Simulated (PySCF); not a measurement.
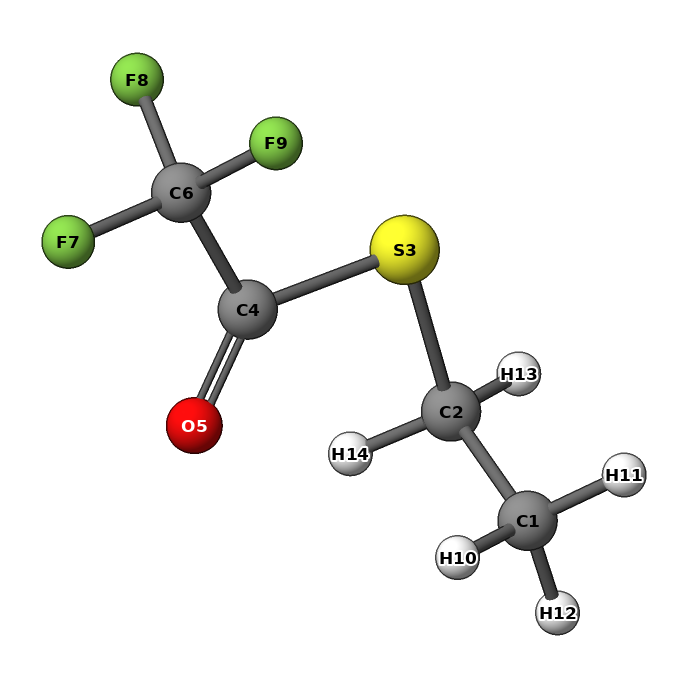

The questions are on IAO charges. Computed geometry: GFN2-xTB optimisation. No frequency run is at hand to confirm it as a minimum. Method: PBE0/pcSseg-1, gas phase (PySCF 2.14.0).

Give the IAO charges atom by atom.

| atom | value (e) |
| --- | --- |
| C1 | −0.42 |
| C2 | −0.33 |
| S3 | 0.17 |
| C4 | 0.18 |
| O5 | −0.38 |
| C6 | 0.77 |
| F7 | −0.26 |
| F8 | −0.27 |
| F9 | −0.27 |
| H10 | 0.16 |
| H11 | 0.15 |
| H12 | 0.15 |
| H13 | 0.16 |
| H14 | 0.17 |

Run time: the PBE0/pcSseg-1 NMR shielding run behind this (14 atoms in its input) took 23 s on one thread (processor not recorded).
